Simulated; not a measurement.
**Offsets and T(E) for PbI2/CaI2**

Aim: the band alignment of PbI2/CaI2 and what a thin layer of the second crystal passes. The lead is PbI2 1T layers and the layer set into it CaI2 1T layers, on a common net of side 4.49 Å (-2.0 % and +0.0 % against typed lattice constants near PBE's). Layer spacings come from each crystal relaxed along the normal on that net, and the joins take the mean spacing. The first steps treat the bulk crystals alone.

Main program and level: unnamed code; PBE+D3(BJ) DFT, plane waves, PAW files, in the first sound run; inputs show where later runs differ.

The structure was built from a prototype and need not be the compound's stable phase.

## Step 1: The starting structure

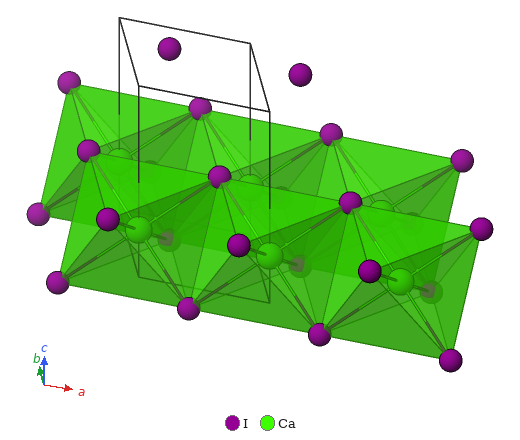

Start, viewed from a free direction; iodine purple, calcium green. 2×1×1 cells are drawn. Bonds to atoms that aren't drawn are left out. Some periodic images of atoms are drawn too.

## Step 2: Relaxing along the normal, strain 0, crystal CaI2 1T layers

The crystal is held to the common net and relaxed along the normal.

input.yaml reads:

```yaml
crystal:
  lattice:
    - [4.49, 0.0, 0.0]
    - [-2.245, 3.888454063, 0.0]
    - [0.0, 0.0, 6.96]
  atoms:
    - { symbol: I, position: [0.3333333333, 0.6666666667, 0.0] }
    - { symbol: Ca, position: [0.0, 0.0, 0.2471264368] }
    - { symbol: I, position: [0.6666666667, 0.3333333333, 0.4942528736] }
kpoints:
  mp_grid: { grid: [6, 6, 4] }
scf:
  occupations: { method: fixed }
  max_iter: 120
hamiltonian:
  xc: pbe
  dispersion: d3bj
output: {}
relax:
  f_tol: 0.01
  max_steps: 40
  cell: { fix: [a, b, angles] }
```

Launch:

```console
> dft run input.yaml --threads 4 --pin off --max-ram 8192MiB --backend cpu --events-out ev --progress --plain --runs-dir out
```

Numbers of over 12 decimals in the logs are rounded to 6 here.

The program printed:

```text
Engine: dft, aarch64-unknown-linux-gnu
Pseudopotentials: kind: paw
Pseudopotential: I, paw, valence charge 17, recommended cutoff 420 eV (normal), I.paw
Pseudopotential: Ca, paw, valence charge 10, recommended cutoff 420 eV (normal), Ca.paw
Functional definition: PBE
  parameter kappa = 0.804
  parameter beta = 0.066725
  exchange = pbe_x(kappa = kappa, mu = beta*pi^2/3)
  correlation = pbe_c(beta = beta)
Crystal: 3 atoms, lattice volume = 121.516 Å³
Basis set: ecut = 420 eV, 2381 PW (Γ), exchange–correlation on 64×64×96 points (8 copies of the dense FFT grid, shifted against one another)
Bands: 27, of which v1, the nominal top of the filled ones, is band 22 counted from 1 (21 counted from 0)
Symmetry: 12 space group operations
Space group: P-3m1 (ITA 164), of the structure as read, at distance tolerance 5.0e-5 Å
k-points: 24 of 144
Non-local potential: I, projectors of the file, l = 0: 2, l = 1: 2, l = 2: 2, l = 3: 2
Non-local potential: Ca, projectors of the file, l = 0: 3, l = 1: 2, l = 2: 2
PAW form: soft (Blöchl's): semilocal exchange-correlation on the pseudo side does not see the compensation charge
PAW one-centre angular grid: I, 590 points (default); XC on 64 Gauss nodes
PAW one-centre angular grid: Ca, 110 points (default); XC on 64 Gauss nodes
Initial density: superposition of atomic densities (neutral atoms: chi_scale 0, normalization atom), corrected by the library's trained network
Initial wavefunctions: pseudopotential atomic-orbital guess
Functional: x = pbe(κ = 0.804, μ = 0.219515), c = pbe(β = 0.066725)
SCF iter   1: F=—  HF=-16848.441221 eV  |F-HF|=—  |Δ(HF+E_count)|=         —  Δρ=4.46e-4  dr2=3.36e-4  ethr=1.77e-3  ⟨swp⟩=6.8  Hψ=2800  notcnv=0  defer=62
preconditioner: auto → Resta (q_TF=auto, 2.303 Å⁻¹)  ε∞=3.3  [insulator: Δε(μ)=3.517 eV  Ē_g=8.901 eV  n_scr=22 (ndim 8)  ℏωp=13.5 eV  f_vac=0.128  ε∞_Penn≈3.3]
SCF iter   2: F=—  HF=-16848.441358 eV  |F-HF|=—  |Δ(HF+E_count)|=   1.38e-4  Δρ=2.73e-4  dr2=1.10e-4  ethr=7.65e-7  ⟨swp⟩=4.3  Hψ=1736  notcnv=0  defer=72
SCF iter   3: F=—  HF=-16848.441436 eV  |F-HF|=—  |Δ(HF+E_count)|=   7.74e-5  Δρ=1.31e-4  dr2=2.29e-5  ethr=2.51e-7  ⟨swp⟩=2.0  Hψ=801  notcnv=0  defer=45
automatic band count: iteration 3 solves 26 bands in place of 27: the levels show a gap, and the empty bands left out lie too high to hold charge; the band table lists the bands solved (type scf.n_extra_bands for more)
SCF iter   4: F=—  HF=-16848.441457 eV  |F-HF|=—  |Δ(HF+E_count)|=   2.15e-5  Δρ=6.36e-5  dr2=5.50e-6  ethr=5.21e-8  ⟨swp⟩=2.1  Hψ=820  notcnv=0  defer=45
SCF iter   5: F=—  HF=-16848.441463 eV  |F-HF|=—  |Δ(HF+E_count)|=   5.89e-6  Δρ=1.87e-5  dr2=9.48e-7  ethr=1.25e-8  ⟨swp⟩=3.0  Hψ=1148  notcnv=0  defer=46
SCF iter   6: F=—  HF=-16848.441464 eV  |F-HF|=—  |Δ(HF+E_count)|=   3.07e-7  Δρ=6.02e-6  dr2=1.22e-7  ethr=2.16e-9  ⟨swp⟩=2.0  Hψ=773  notcnv=0  defer=46
SCF iter   7: F=-16848.441464 eV  HF=-16848.441464 eV  |F-HF|=2.35e-9  |Δ(HF+E_count)|=   9.47e-9  Δρ=1.31e-6  dr2=4.96e-9  ethr=2.27e-10  ⟨swp⟩=5.0  Hψ=2150  notcnv=0
SCF 1 converged in 7 iterations: F = -16848.441464 eV  dr2 = 4.96e-9
  greatest PAW one-centre occupation: 0.999 electrons in one spin orbital (limit 2), on the I atom at site 2 (counted from 0), in its partial waves of l = 2
relax step   1: F+E_penalty+E_count = -16848.44146351 eV  Δ(F+E_penalty+E_count) = +0.000e0 eV  max|allowed force component| = 1.750e-1 eV/Å  Δτ_max = 0.0000 Å  P = +0.075 GPa  Ω = 121.516 Å³  fix = [a, b, alpha, beta, gamma]  reactions: a -0.068, b -0.068 GPa  (7 SCF iters, dr2 threshold 1.00e-7 eV, accepted)
Crystal: 3 atoms, lattice volume = 120.033 Å³
Basis set: ecut = 420 eV, 2369 PW (Γ), exchange–correlation on 64×64×96 points (8 copies of the dense FFT grid, shifted against one another)
Initial density: handed on by an earlier stage of this run
Initial wavefunctions: those handed on with the density
iter 1 solved again at ethr=3.89e-5 eV; its pass at ethr=3.10e-3 eV (dr2=1.71e-2 eV) is discarded
SCF iter   1: F=—  HF=-16848.452169 eV  |F-HF|=—  |Δ(HF+E_count)|=         —  Δρ=3.28e-3  dr2=1.76e-2  ethr=3.89e-5  ⟨swp⟩=2.7  Hψ=3251  notcnv=0  defer=42
automatic band count: iteration 1 solves 26 bands in place of 27: the levels show a gap, and the empty bands left out lie too high to hold charge; the band table lists the bands solved (type scf.n_extra_bands for more)
preconditioner: auto → Resta (q_TF=auto, 2.308 Å⁻¹)  ε∞=3.5  [insulator: Δε(μ)=3.365 eV  Ē_g=8.570 eV  n_scr=22 (ndim 8)  ℏωp=13.6 eV  f_vac=0.096  ε∞_Penn≈3.5]
SCF iter   2: F=—  HF=-16848.448168 eV  |F-HF|=—  |Δ(HF+E_count)|=   4.00e-3  Δρ=1.65e-3  dr2=2.04e-3  ethr=3.89e-5  ⟨swp⟩=2.1  Hψ=819  notcnv=0  defer=44
SCF iter   3: F=—  HF=-16848.447847 eV  |F-HF|=—  |Δ(HF+E_count)|=   3.21e-4  Δρ=4.70e-4  dr2=1.79e-4  ethr=4.64e-6  ⟨swp⟩=2.4  Hψ=875  notcnv=0  defer=43
SCF iter   4: F=—  HF=-16848.447868 eV  |F-HF|=—  |Δ(HF+E_count)|=   2.06e-5  Δρ=7.08e-5  dr2=1.16e-5  ethr=4.08e-7  ⟨swp⟩=2.5  Hψ=888  notcnv=0  defer=40
SCF iter   5: F=—  HF=-16848.447875 eV  |F-HF|=—  |Δ(HF+E_count)|=   7.80e-6  Δρ=2.16e-5  dr2=6.56e-7  ethr=2.63e-8  ⟨swp⟩=2.0  Hψ=830  notcnv=0  defer=42
SCF iter   6: F=-16848.447876 eV  HF=-16848.447876 eV  |F-HF|=4.26e-8  |Δ(HF+E_count)|=   8.18e-7  Δρ=6.76e-6  dr2=4.98e-8  ethr=6.82e-10  ⟨swp⟩=5.0  Hψ=2224  notcnv=0
SCF 2 converged in 6 iterations: F = -16848.447876 eV  dr2 = 4.98e-8
relax step   2: F+E_penalty+E_count = -16848.44787625 eV  Δ(F+E_penalty+E_count) = -6.413e-3 eV  max|allowed force component| = 1.022e-1 eV/Å  Δτ_max = 0.0824 Å  P = -0.569 GPa  Ω = 120.033 Å³  energy of the carried Pulay correction = +1.123e-4 eV  fix = [a, b, alpha, beta, gamma]  reactions: a -0.661, b -0.661 GPa  (6 SCF iters, dr2 threshold 3.00e-7 eV, accepted)
Crystal: 3 atoms, lattice volume = 120.217 Å³
iter 1 solved again at ethr=2.26e-6 eV; its pass at ethr=3.10e-3 eV (dr2=9.96e-4 eV) is discarded
SCF iter   1: F=—  HF=-16848.450568 eV  |F-HF|=—  |Δ(HF+E_count)|=         —  Δρ=9.84e-4  dr2=1.18e-3  ethr=2.26e-6  ⟨swp⟩=3.1  Hψ=2786  notcnv=0  defer=43
automatic band count: iteration 1 solves 26 bands in place of 27: the levels show a gap, and the empty bands left out lie too high to hold charge; the band table lists the bands solved (type scf.n_extra_bands for more)
preconditioner: auto → Resta (q_TF=auto, 2.307 Å⁻¹)  ε∞=3.5  [insulator: Δε(μ)=3.425 eV  Ē_g=8.608 eV  n_scr=22 (ndim 8)  ℏωp=13.5 eV  f_vac=0.106  ε∞_Penn≈3.5]
SCF iter   2: F=—  HF=-16848.450299 eV  |F-HF|=—  |Δ(HF+E_count)|=   2.69e-4  Δρ=5.18e-4  dr2=2.00e-4  ethr=2.26e-6  ⟨swp⟩=2.1  Hψ=844  notcnv=0  defer=43
SCF iter   3: F=—  HF=-16848.450257 eV  |F-HF|=—  |Δ(HF+E_count)|=   4.21e-5  Δρ=9.98e-5  dr2=1.16e-5  ethr=4.54e-7  ⟨swp⟩=2.1  Hψ=853  notcnv=0  defer=40
SCF iter   4: F=—  HF=-16848.450258 eV  |F-HF|=—  |Δ(HF+E_count)|=   1.88e-6  Δρ=2.12e-5  dr2=9.89e-7  ethr=2.65e-8  ⟨swp⟩=2.6  Hψ=985  notcnv=0  defer=40
SCF iter   5: F=-16848.450259 eV  HF=-16848.450259 eV  |F-HF|=3.60e-8  |Δ(HF+E_count)|=   5.94e-7  Δρ=5.43e-6  dr2=5.45e-8  ethr=6.82e-10  ⟨swp⟩=5.0  Hψ=2214  notcnv=0
SCF 3 converged in 5 iterations: F = -16848.450259 eV  dr2 = 5.45e-8
relax step   3: F+E_penalty+E_count = -16848.45025908 eV  Δ(F+E_penalty+E_count) = -2.383e-3 eV  max|allowed force component| = 4.743e-3 eV/Å  Δτ_max = 0.0253 Å  P = -0.333 GPa  Ω = 120.217 Å³  energy of the carried Pulay correction = +9.827e-5 eV  fix = [a, b, alpha, beta, gamma]  reactions: a -0.453, b -0.453 GPa  (5 SCF iters, dr2 threshold 3.00e-7 eV, accepted)
[...]
relax step   4: F+E_penalty+E_count = -16848.45037293 eV  Δ(F+E_penalty+E_count) = -1.139e-4 eV  max|allowed force component| = 1.027e-3 eV/Å  Δτ_max = 0.0016 Å  P = -0.303 GPa  Ω = 119.979 Å³  energy of the carried Pulay correction = +1.164e-4 eV  fix = [a, b, alpha, beta, gamma]  reactions: a -0.431, b -0.431 GPa  (5 SCF iters, dr2 threshold 2.17e-8 eV, accepted)
[...]
relax step   5: F+E_penalty+E_count = -16848.45043777 eV  Δ(F+E_penalty+E_count) = -6.484e-5 eV  max|allowed force component| = 4.218e-5 eV/Å  Δτ_max = 0.0029 Å  P = -0.274 GPa  Ω = 119.672 Å³  energy of the carried Pulay correction = +1.399e-4 eV  fix = [a, b, alpha, beta, gamma]  reactions: a -0.412, b -0.412 GPa  (8 SCF iters, accepted)
Initial wavefunctions: pseudopotential atomic-orbital guess (no wavefunctions were taken with the density)
iter 1 solved again at ethr=1.77e-7 eV; its pass at ethr=3.10e-3 eV (dr2=7.78e-5 eV) is discarded
SCF iter   1: F=—  HF=-16848.450304 eV  |F-HF|=—  |Δ(HF+E_count)|=         —  Δρ=1.23e-5  dr2=2.86e-8  ethr=1.77e-7  ⟨swp⟩=4.2  Hψ=4566  notcnv=0  defer=71
eigensolver tolerance schedule: the retry pair's looser diagonalisation over-reported the residual by 2721.46 of it (diagonalisation noise at 0.18 of the residual, at the tolerance the schedule requests for it); recorded, not acted on — ethr = c·dr2/N_el stays at c = 1.0e-1
preconditioner: auto → Resta (q_TF=auto, 2.309 Å⁻¹)  ε∞=3.3  [insulator: Δε(μ)=3.403 eV  Ē_g=8.863 eV  n_scr=22 (ndim 8)  ℏωp=13.6 eV  f_vac=0.102  ε∞_Penn≈3.3]
SCF iter   2: F=—  HF=-16848.450300 eV  |F-HF|=—  |Δ(HF+E_count)|=   4.62e-6  Δρ=6.26e-6  dr2=6.91e-9  ethr=6.49e-11  ⟨swp⟩=3.0  Hψ=1361  notcnv=0  defer=68
SCF iter   3: F=—  HF=-16848.450300 eV  |F-HF|=—  |Δ(HF+E_count)|=   8.47e-9  Δρ=7.96e-7  dr2=5.16e-10  ethr=1.57e-11  ⟨swp⟩=2.0  Hψ=1152  notcnv=0  defer=68
SCF iter   4: F=-16848.450300 eV  HF=-16848.450300 eV  |F-HF|=0.00e0  |Δ(HF+E_count)|=  7.28e-12  Δρ=2.12e-7  dr2=1.53e-11  ethr=1.00e-12  ⟨swp⟩=5.5  Hψ=3289  notcnv=0
SCF 6 converged in 4 iterations: F = -16848.450300 eV  dr2 = 1.53e-11
relax step   6: F+E_penalty+E_count = -16848.45029988 eV  Δ(F+E_penalty+E_count) = +1.379e-4 eV  max|allowed force component| = 4.400e-5 eV/Å  Δτ_max = 0.0000 Å  P = -0.274 GPa  Ω = 119.672 Å³  fix = [a, b, alpha, beta, gamma]  reactions: a -0.411, b -0.411 GPa  stress off target by 1.76e-3 GPa on what of the cell is left free  SCF on the basis re-selected at this cell (its energy is not comparable with the rows above)  (4 SCF iters)
basis re-selected at this cell: Δ(F+E_penalty+E_count) = +1.379e-4 eV, ΔP = +0.000 GPa vs the last step (what re-selecting the basis moved, of the pressure what is left beyond the Pulay correction that the steps carried, after the strain that the cell walked since its last selection, with what the two solves' SCF thresholds leave and, on support functions, any second-order correction that the steps lacked; it is no m [...]
SCF converged after 4 iterations
Free energy (F): -16848.450300 eV
Harris-Foulkes:  -16848.450300 eV  (|F-HF|=0.00e0)
Internal energy: -16848.450300 eV  (E = F + TS)
E sigma→0 (E₀):  -16848.450300 eV
Fermi energy:    4.415194 eV
--- Per-component energies (eV) ---
  E_band       = -943.997639
  E_kinetic    = 655.540462
  E_local      = -5030.087115  (includes V_loc(G=0)·N_el)
  E_nonlocal   = -117.152605
  E_hartree    = 2438.134435
  E_xc         = -393.760609
  E_vxc        = -428.882226  (∫ρ·V_xc dr)
  E_paw        = -10492.003692  (= ΣΔE_a)
  E_vpaw       = -899.685160  (= ΣTr[D̂ρ^β])
  E_aug_tail   = -0.000025  (compensation charges beyond the density's cutoff)
  E_ewald      = -3908.246560
  E_disp       = -0.874590  (pairwise vdW)
  E_smearing   = -0.000000  (= −TS)
  E_closure    = 0.000000  (closes the sum)
  Σ components = -16848.450300   (vs F -16848.450300, Δ=0.00e0)
--- Forces (eV/Å), atoms counted from 1 ---
  atom   1  I     -0.00000000     0.00000000    -0.00004400
  atom   2  Ca     0.00000000     0.00000000     0.00000000
  atom   3  I      0.00000000    -0.00000000     0.00004400
  max |Σ_I F_I| component: 7.23e-20 eV/Å
--- Stress (GPa, compression-positive) ---
       -0.411419       0.000000      -0.000000
        0.000000      -0.411419       0.000000
       -0.000000       0.000000       0.001755
  P = ⅓ Tr σ = -0.2737 GPa (-2.737 kbar)
--- Relaxed structure (5 steps of the walk, 5 accepted, 1 SCFs on fresh bases) ---
  F+E_penalty+E_count = -16848.45029988 eV   max|allowed force component| = 4.400e-5 eV/Å   (the final SCF, on the basis selected at the relaxed cell)
  cell:  # Å, volume = 119.6717 Å³
    - [4.490000, 0, 0]
    - [-2.245000, 3.888454, 0]
    - [0, 0, 6.854381]
  atoms:
    - { symbol: I, position: [0.333333, 0.666667, -0.00885588] }
    - { symbol: Ca, position: [0, 0, 0.2471264368] }
    - { symbol: I, position: [0.666667, 0.333333, 0.503109] }
```

Elapsed: 4.8 s, on 4 threads of Arm Neoverse V2, shared host; peak memory 0.44 GiB; 17 s of CPU time.

The steps of the relaxation:

| step | energy less that of the first step (eV) | largest force component (eV/Å) | pressure (GPa) | volume (Å³) |
| --- | --- | --- | --- | --- |
| 1 | 0.0000 | 0.1750 | 0.08 | 121.52 |
| 2 | -0.0064 | 0.1022 | -0.57 | 120.03 |
| 3 | -0.0088 | 0.0047 | -0.33 | 120.22 |
| 4 | -0.0089 | 0.0010 | -0.30 | 119.98 |
| 5 | -0.0090 | 0.0000 | -0.27 | 119.67 |
| 6* | -0.0088 | 0.0000 | -0.27 | 119.67 |

Relaxation steps marked * repeat the geometry before them on a plane-wave basis chosen anew for their cell, so energy and pressure can jump there.

The run keeps the 12 symmetry operations that it works with, so distortions that break them were not tested.

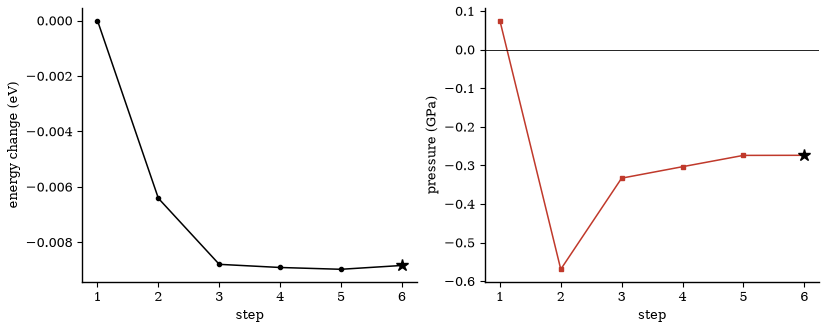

Energy and pressure along the relaxation. Stars mark steps on a basis chosen anew.

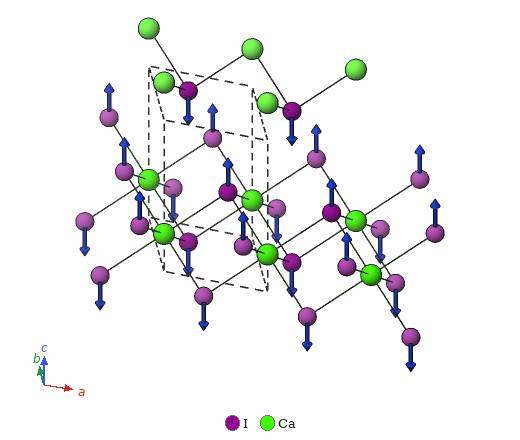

Displacements in the relaxation, exaggerated, measured against the changing cell; the longest in the cell stands for 0.06 Å. 2×1×1 cells are drawn. Some periodic images of atoms are drawn too.

| conventional cell, symmetrised | before | after | change |
| --- | --- | --- | --- |
| a (Å) | 4.490 | 4.490 | +0.0 % |
| b (Å) | 4.490 | 4.490 | +0.0 % |
| c (Å) | 6.960 | 6.854 | -1.5 % |
| volume (Å³/atom) | 40.51 | 39.89 | -1.5 % |

The atoms that moved most (Å, as changes of fractional coordinates times the final cell):

| atom | dx | dy | dz | length |
| --- | --- | --- | --- | --- |
| I3 | 0.000 | 0.000 | 0.061 | 0.061 |
| I1 | 0.000 | 0.000 | -0.061 | 0.061 |

The relaxed structure:

```xyz
3
Lattice="4.4900 0.0000 0.0000 -2.2450 3.8885 0.0000 0.0000 0.0000 6.8544" Properties=species:S:1:pos:R:3 pbc="T T T"
I     0.0000    2.5923   -0.0607
Ca    0.0000    0.0000    1.6939
I     2.2450    1.2962    3.4485
```

This step gave:

```yaml
free_energy: -16848.4503 eV
fermi_energy: 4.415 eV
pressure: -0.2737 GPa
```

The relaxation ends with a largest force component of 4.4e-5 eV/Å.

## Step 3: Band edges, strain 0, crystal CaI2 1T layers

This step: PBE DFT, plane waves, PAW files.

The band edges of this cell are searched, off the mesh as well.

input.yaml reads:

```yaml
crystal:
  lattice:
    - [4.49, 0.0, 0.0]
    - [-2.245, 3.888454063, 0.0]
    - [0.0, 0.0, 6.8543806762]
  atoms:
    - { symbol: I, position: [0.3333333333, 0.6666666667, -0.0088558793] }
    - { symbol: Ca, position: [0.0, 0.0, 0.2471264368] }
    - { symbol: I, position: [0.6666666667, 0.3333333333, 0.5031087529] }
kpoints:
  mp_grid: { grid: [6, 6, 4] }
  band_path: { path: [VBM, CBM], npoints: 24 }
scf:
  occupations: { method: fixed }
  max_iter: 120
hamiltonian:
  xc: pbe
output:
  eigenvalues: true
checkpoint:
  write: CaI2.run
  compress: false
  write_wavefunctions: false
```

The program printed:

```text
[...]
Crystal: 3 atoms, lattice volume = 119.672 Å³
Basis set: ecut = 420 eV, 2369 PW (Γ)
Bands: 27, of which v1, the nominal top of the filled ones, is band 22 counted from 1 (21 counted from 0)
Symmetry: 12 space group operations
[...]
k-points: 24 of 144
[...]
SCF iter   1: F=—  HF=-16847.575449 eV  |F-HF|=—  |Δ(HF+E_count)|=         —  Δρ=4.43e-4  dr2=3.19e-4  ethr=1.77e-3  ⟨swp⟩=6.8  Hψ=2873  notcnv=0  defer=60
[...]
SCF iter   6: F=-16847.575710 eV  HF=-16847.575710 eV  |F-HF|=4.32e-8  |Δ(HF+E_count)|=   3.88e-7  Δρ=5.15e-6  dr2=8.02e-8  ethr=2.27e-10  ⟨swp⟩=12.1  Hψ=3764  notcnv=0
SCF 1 converged in 6 iterations: F = -16847.575710 eV  dr2 = 8.02e-8
[...]
NSCF: frozen V_eff on 34 k-points
[...]
SCF converged after 6 iterations
Free energy (F): -16847.575710 eV
[...]
Internal energy: -16847.575710 eV  (E = F + TS)
E sigma→0 (E₀):  -16847.575710 eV
Fermi energy:    4.415181 eV
[...]
--- Band table (eV; the first three rows and the last of 24) ---
  k-point 0: bands = [... 18 lower, 3.3084, 4.1050, 4.1050, 4.4152, 8.5131, 8.7322, 8.7322, 8.9964, ... 1 higher]
  k-point 1: bands = [... 18 lower, 3.3609, 3.8566, 4.0295, 4.0295, 8.6258, 8.7028, 8.7028, 9.3579, ... 1 higher]
  k-point 2: bands = [... 18 lower, 3.4273, 3.4273, 3.9405, 3.9405, 8.6148, 8.6737, 8.6737, 9.7237, ... 1 higher]
  k-point 23: bands = [... 18 lower, 2.3992, 2.7408, 3.6446, 3.6446, 9.1141, 9.1141, 9.1181, 10.3036, ... 1 higher]
```

Run time: 4.3 s. Hardware: 4 threads; peak memory 0.41 GiB; 16 s of CPU time.

Reading the cycles: dr2 is the Hartree energy of the density residual (eV), the measure of convergence; HF is the Harris–Foulkes estimate of the energy, which meets the free energy F at convergence.

This step gave:

| Quantity | Value |
| --- | --- |
| free energy | -16847.5757 eV |
| gap on the k-mesh | 3.403 eV |
| gap on path | 3.403 eV, by band count; negative where bands overlap |
| edge places on path | 0, 0.8079 1/A along the path |

The electronic bands at the labelled points (eV, zero at the Fermi level (highest filled level under fixed occupations); v1 is the highest filled band, c1 the lowest empty one):

| point | v4 | v3 | v2 | v1 | c1 | c2 | c3 | c4 |
| --- | --- | --- | --- | --- | --- | --- | --- | --- |
| VBM | -1.11 | -0.31 | -0.31 | 0.00 | 4.10 | 4.32 | 4.32 | 4.58 |
| CBM | -1.55 | -1.20 | -1.12 | -0.92 | 3.40 | 5.11 | 5.28 | 5.80 |

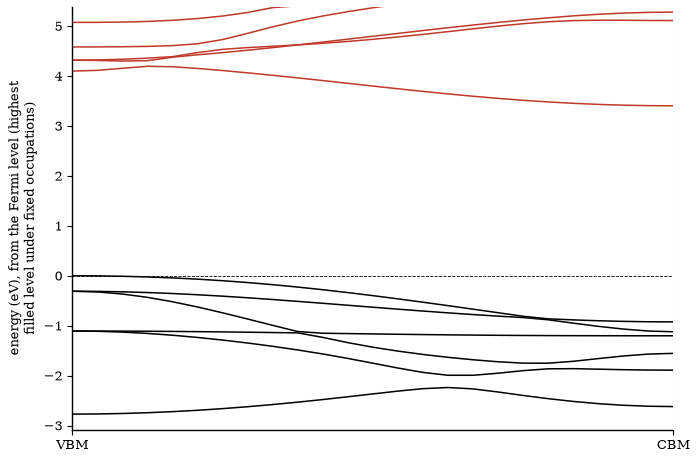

Electronic bands along the path; lines of filled and empty bands in two colours.

The searched edges give 3.40 eV, as on the mesh.

[end of part 1 of 3]

[Logs are printed without paths, hosts, clocks, repeated set-up lines and the standing remarks that a program may print on its own settings, such as how far it seeks lower states.]

[Hosts, paths, dates, database ids (printed as entryN), source tags and the programs' standing remarks are cut or masked in the printed files.]
